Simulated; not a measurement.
# Geometry relaxation of RbScS$_{2}$ (part 1 of 2)

System: RbScS$_{2}$ (R-3m, 4 atoms in the cell).
Method: DFT PBEsol, scalar-relativistic, plane waves, PAW, no spin polarisation.

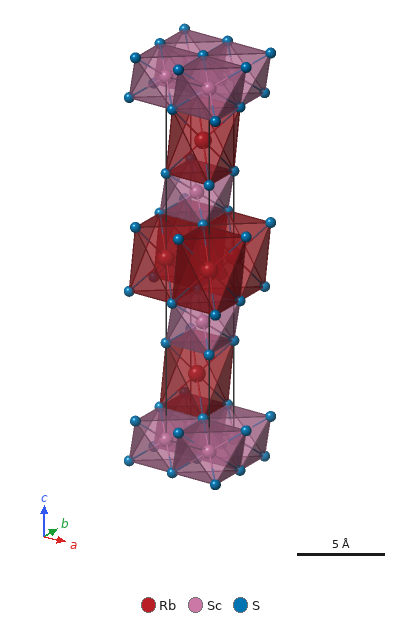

Figure 1. The input geometry (polyhedral view of the cell 3 times as large as that of the calculation, set on its symmetry axes, seen slightly off an axis; polyhedra are completed across the faces of the cell). An atom can appear more than once, as a periodic image.

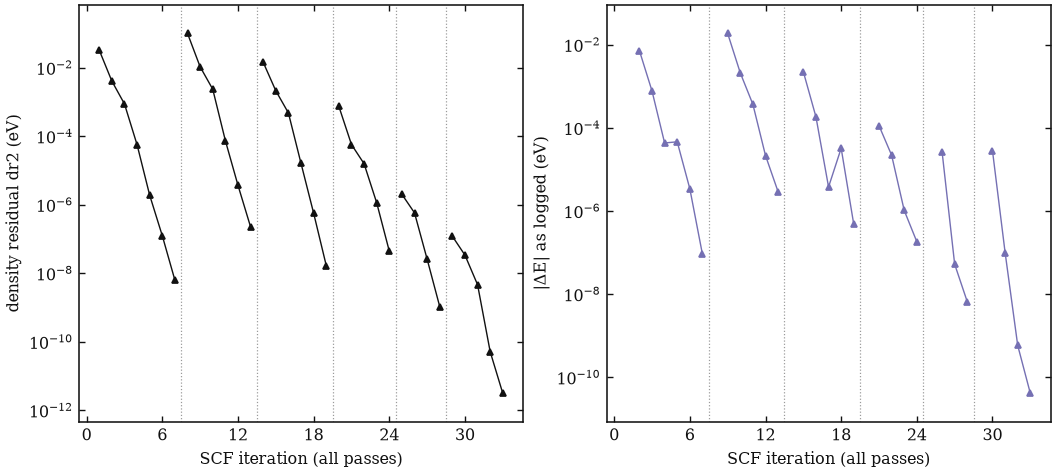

Figure 2. Convergence of the self-consistent field: density residual dr2 and size of the energy change against the SCF iteration. The dotted lines part the SCF passes of the relaxation: geometry steps, rejected trials and re-solves on a re-selected basis. The 6 passes take 4 to 7 iterations each, 33 in all.

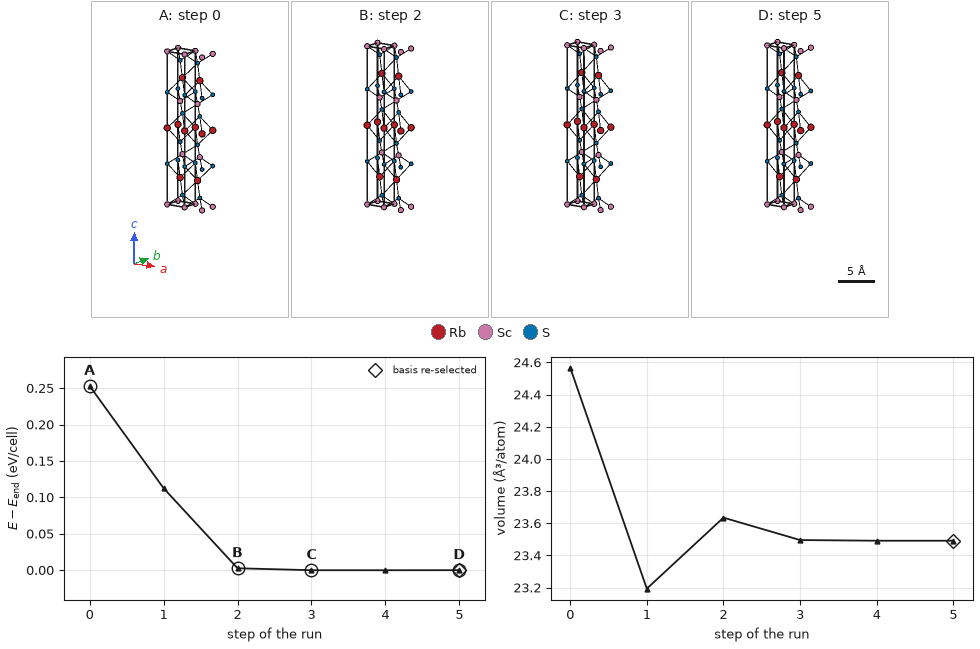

Figure 3. Frames of the relaxation (ball-and-stick view of the cell 3 times as large as that of the calculation, set on its symmetry axes, repeated 2 × 1 × 1, seen slightly off an axis) above the curves, on which the letters mark them (the first geometry is step 0 here and step 1 in the log).

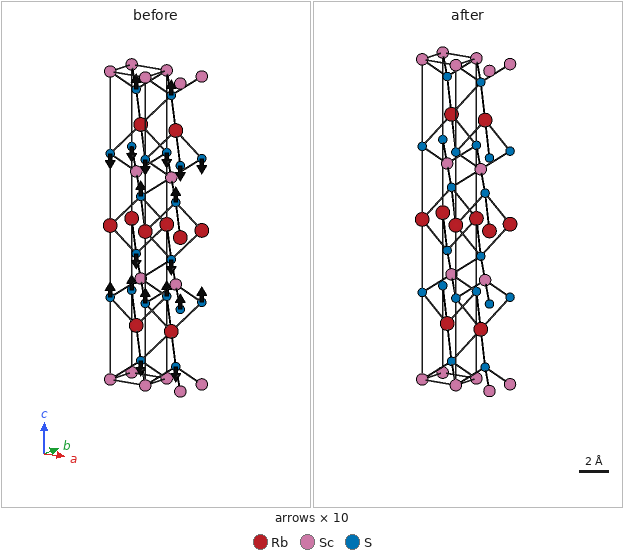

Figure 4. Before (left) and after (right) the relaxation, at one scale (ball-and-stick view of the cell 3 times as large as that of the calculation, set on its symmetry axes, repeated 2 × 1 × 1, seen slightly off an axis). The black arrows give the displacements (without the part carried along by the change of the cell), magnified 10 times. The energy falls by 0.253 eV per cell of the calculation in 4 geometry steps. The largest force component goes from 1.1 to 0.0017 eV/Å. Pressure: −3.50 GPa at the start and 0.00 GPa at the end. The largest moves relative to the cell, 0.11 Å, are those of S3 and S4. Rb and Sc stay in place. The volume changes by −4.4 %, with a = b 3.969 → 3.807 Å (−4.1 %), c 21.612 → 22.463 Å (+3.9 %). Among the contacts that change: Sc2–S3 2.706 → 2.597 Å, Rb1–S3 3.150 → 3.226 Å. Among the angles that change: Rb1–S4–Rb1 78.1° → 72.3°, S3–Rb1–S4 101.9° → 107.7°, S3–Rb1–S3 78.1° → 72.3°. The space group stays R-3m (No. 166). A last SCF at the same geometry on a re-selected plane-wave basis shifts the energy by +0.1 meV per cell of the calculation. (Atoms are counted from 1 in the order of the input.)

These pictures come from the run below.

The input:
```yaml
crystal:
  lattice:
    - [1.9844019514, 1.1456950008, 7.2041363268]
    - [-1.9844019514, 1.1456950008, 7.2041363268]
    - [0.0, -2.2913900015, 7.2041363268]
  atoms:
    - { symbol: Rb, position: [0.5, 0.5, 0.5] }
    - { symbol: Sc, position: [0.0, 0.0, 0.0] }
    - { symbol: S, position: [0.2667, 0.2667, 0.2667] }
    - { symbol: S, position: [0.7333, 0.7333, 0.7333] }
basis:
  ecutwfc: 420
  ecutrho_ratio: 4
kpoints:
  mp_grid: { grid: [10, 10, 10] }
hamiltonian:
  xc: pbesol
scf:
  occupations: { method: gaussian, width: 0.05 }
output:
  forces: true
  stress: true
  eigenvalues: true
relax:
  f_tol: 0.01
  max_steps: 60
  cell: { stress_tol: 0.04 }
```

Launched with:
```bash
dft run input.yaml --threads 4 --pin off --max-ram 8192MiB --backend cpu --events-out ev --progress --plain --runs-dir out
```

What the program printed:
```
basis.fft_grid_basis auto: the FFT boxes are laid along the combinations [[1, 0, -1], [0, 1, -1], [0, 0, 1]] of the cell's own vectors, 3.969, 3.969 and 7.560 Å long. The dense box has 27×27×54 points. Along the cell's own vectors, as sized, it would have 54×54×54, 4.00 times as many. Of the 12 symmetry operations that the crystal satisfies within crystal.symmetry.tolerance (time reversal apart; of a slab, those that keep its plane) the dense box along the cell's own vectors carries 12, and the one as laid loses 8 of those. basis.fft_grid_basis: typed keeps the cell's own vectors: state it where this run's energies or levels are differenced outside the engine with another run's, or held beside a run that keeps those vectors.
Engine: dft, aarch64-unknown-linux-gnu
Pseudopotentials: kind: paw
Pseudopotential: Rb, paw, valence charge 9, recommended cutoff 420 eV (normal), Rb.paw
Pseudopotential: Sc, paw, valence charge 11, recommended cutoff 420 eV (normal), Sc.paw
Pseudopotential: S, paw, valence charge 6, recommended cutoff 420 eV (normal), S.paw
Functional definition: PBEsol
  exchange = pbesol_x
  correlation = pbesol_c
Crystal: 4 atoms, lattice volume = 98.272 Å³
Basis set: ecut = 420 eV, 1975 PW (Γ), FFT grids on a1−a3, a2−a3, a3, exchange–correlation on 54×54×108 points (8 copies of the dense FFT grid, shifted against one another)
Bands: 20, of which v1, the nominal top of the filled ones, is band 16 counted from 1 (15 counted from 0)
Symmetry: 12 space group operations
Space group: R-3m (ITA 166), of the structure as read, at distance tolerance 4.6e-5 Å
k-points: 116 of 1000
Non-local potential: Rb, projectors of the file, l = 0: 3, l = 1: 2, l = 2: 2
Non-local potential: Sc, projectors of the file, l = 0: 3, l = 1: 2, l = 2: 3, l = 3: 1
Non-local potential: S, projectors of the file, l = 0: 2, l = 1: 2, l = 2: 2
PAW form: soft (Blöchl's): semilocal exchange-correlation on the pseudo side does not see the compensation charge
PAW frozen core: Rb, regenerated for the run's functional, and the local potential with it (the file was generated under x = pbe(κ = 0.804, μ = 0.2195149727645171), c = pbe(β = 0.06672455060314922))
PAW frozen core: Sc, regenerated for the run's functional, and the local potential with it (the file was generated under x = pbe(κ = 0.804, μ = 0.2195149727645171), c = pbe(β = 0.06672455060314922))
PAW frozen core: S, regenerated for the run's functional, and the local potential with it (the file was generated under x = pbe(κ = 0.804, μ = 0.2195149727645171), c = pbe(β = 0.06672455060314922))
PAW one-centre angular grid: Rb, 110 points (default); XC on 64 Gauss nodes
PAW one-centre angular grid: Sc, 590 points (default); XC on 64 Gauss nodes
PAW one-centre angular grid: S, 110 points (default); XC on 64 Gauss nodes
Initial density: superposition of atomic densities (neutral atoms: chi_scale 0, normalization atom), corrected by the library's trained network
Initial wavefunctions: pseudopotential atomic-orbital guess
Functional: x = pbesol(κ = 0.804, μ = 0.12345679012345678), c = pbesol(β = 0.046)
SCF iter   1: F=—  HF=-7105.002971 eV  |F-HF|=—  |Δ(HF+E_count)|=         —  Δρ=4.24e-3  dr2=3.25e-2  ethr=1.77e-3  ⟨swp⟩=6.0  Hψ=12367  notcnv=0
preconditioner: auto → Resta (q_TF=auto, 2.263 Å⁻¹)  ε∞=5.3  [insulator: Δε(μ)=1.605 eV  Ē_g=8.471 eV  σ=0.050 eV  W_gap=1.00  n_scr=22 (ndim 8)  ℏωp=17.6 eV  f_vac=0.014  D(μ)=0.00/eV (n_scr^D=0)  ε∞_Penn≈5.3]
SCF iter   2: F=—  HF=-7104.995739 eV  |F-HF|=—  |Δ(HF+E_count)|=   7.23e-3  Δρ=1.81e-3  dr2=4.06e-3  ethr=1.01e-4  ⟨swp⟩=2.2  Hψ=4073  notcnv=0
SCF iter   3: F=—  HF=-7104.994967 eV  |F-HF|=—  |Δ(HF+E_count)|=   7.72e-4  Δρ=7.72e-4  dr2=8.75e-4  ethr=1.27e-5  ⟨swp⟩=2.0  Hψ=4524  notcnv=0
SCF iter   4: F=—  HF=-7104.994924 eV  |F-HF|=—  |Δ(HF+E_count)|=   4.33e-5  Δρ=2.35e-4  dr2=5.62e-5  ethr=2.73e-6  ⟨swp⟩=2.0  Hψ=3075  notcnv=0
SCF iter   5: F=—  HF=-7104.994970 eV  |F-HF|=—  |Δ(HF+E_count)|=   4.61e-5  Δρ=3.99e-5  dr2=1.89e-6  ethr=1.76e-7  ⟨swp⟩=2.1  Hψ=3475  notcnv=0
SCF iter   6: F=—  HF=-7104.994973 eV  |F-HF|=—  |Δ(HF+E_count)|=   3.42e-6  Δρ=9.16e-6  dr2=1.24e-7  ethr=5.91e-9  ⟨swp⟩=2.0  Hψ=3596  notcnv=0
SCF iter   7: F=-7104.994974 eV  HF=-7104.994974 eV  |F-HF|=2.97e-9  |Δ(HF+E_count)|=   9.07e-8  Δρ=1.82e-6  dr2=6.26e-9  ethr=3.13e-10  ⟨swp⟩=5.1  Hψ=9918  notcnv=0
SCF 1 converged in 7 iterations: F = -7104.994974 eV  dr2 = 6.26e-9
  greatest PAW one-centre occupation: 0.998 electrons in one spin orbital (limit 2), on the Sc atom at site 1 (counted from 0), in its partial waves of l = 0
relax step   1: F+E_penalty+E_count = -7104.99497357 eV  Δ(F+E_penalty+E_count) = +0.000e0 eV  max|allowed force component| = 1.092e0 eV/Å  Δτ_max = 0.0000 Å  P = -3.500 GPa  Ω = 98.272 Å³  (7 SCF iters, dr2 threshold 1.00e-7 eV, accepted)
Crystal: 4 atoms, lattice volume = 92.775 Å³
Basis set: ecut = 420 eV, 1795 PW (Γ), FFT grids on a1−a3, a2−a3, a3, exchange–correlation on 54×54×108 points (8 copies of the dense FFT grid, shifted against one another)
Initial density: handed on by an earlier stage of this run
Initial wavefunctions: those handed on with the density
iter 1 solved again at ethr=3.14e-4 eV; its pass at ethr=3.10e-3 eV (dr2=1.01e-1 eV) is discarded
SCF iter   1: F=—  HF=-7105.156563 eV  |F-HF|=—  |Δ(HF+E_count)|=         —  Δρ=7.01e-3  dr2=1.00e-1  ethr=3.14e-4  ⟨swp⟩=1.0  Hψ=15379  notcnv=0
preconditioner: auto → Resta (q_TF=auto, 2.285 Å⁻¹)  ε∞=5.0  [insulator: Δε(μ)=1.746 eV  Ē_g=9.026 eV  σ=0.050 eV  W_gap=1.00  n_scr=22 (ndim 8)  ℏωp=18.1 eV  f_vac=0.010  D(μ)=0.00/eV (n_scr^D=0)  ε∞_Penn≈5.0]
SCF iter   2: F=—  HF=-7105.137829 eV  |F-HF|=—  |Δ(HF+E_count)|=   1.87e-2  Δρ=2.86e-3  dr2=1.06e-2  ethr=3.14e-4  ⟨swp⟩=2.9  Hψ=3584  notcnv=0
SCF iter   3: F=—  HF=-7105.135725 eV  |F-HF|=—  |Δ(HF+E_count)|=   2.10e-3  Δρ=1.26e-3  dr2=2.35e-3  ethr=3.30e-5  ⟨swp⟩=2.1  Hψ=3107  notcnv=0
SCF iter   4: F=—  HF=-7105.135357 eV  |F-HF|=—  |Δ(HF+E_count)|=   3.68e-4  Δρ=2.81e-4  dr2=7.45e-5  ethr=7.34e-6  ⟨swp⟩=2.0  Hψ=3011  notcnv=0
SCF iter   5: F=—  HF=-7105.135379 eV  |F-HF|=—  |Δ(HF+E_count)|=   2.16e-5  Δρ=6.00e-5  dr2=3.70e-6  ethr=2.33e-7  ⟨swp⟩=2.6  Hψ=3680  notcnv=0
SCF iter   6: F=-7105.135382 eV  HF=-7105.135382 eV  |F-HF|=1.27e-7  |Δ(HF+E_count)|=   2.89e-6  Δρ=1.19e-5  dr2=2.25e-7  ethr=1.25e-9  ⟨swp⟩=7.3  Hψ=11923  notcnv=0
SCF 2 converged in 6 iterations: F = -7105.135382 eV  dr2 = 2.25e-7
relax step   2: F+E_penalty+E_count = -7105.13538200 eV  Δ(F+E_penalty+E_count) = -1.404e-1 eV  max|allowed force component| = 9.328e-1 eV/Å  Δτ_max = 0.1942 Å  P = +2.551 GPa  Ω = 92.775 Å³  energy of the carried Pulay correction = +1.462e-4 eV  (6 SCF iters, dr2 threshold 4.00e-7 eV, accepted)
Crystal: 4 atoms, lattice volume = 94.540 Å³
Basis set: ecut = 420 eV, 1843 PW (Γ), FFT grids on a1−a3, a2−a3, a3, exchange–correlation on 54×54×108 points (8 copies of the dense FFT grid, shifted against one another)
iter 1 solved again at ethr=4.51e-5 eV; its pass at ethr=3.10e-3 eV (dr2=1.44e-2 eV) is discarded
```

Time and hardware: the PBEsol cell relaxation behind this (4 atoms in its input) needed 18 s on 4 threads of Arm Neoverse V2, with a peak memory of 0.44 GiB. The host was shared, and the program was a development build.
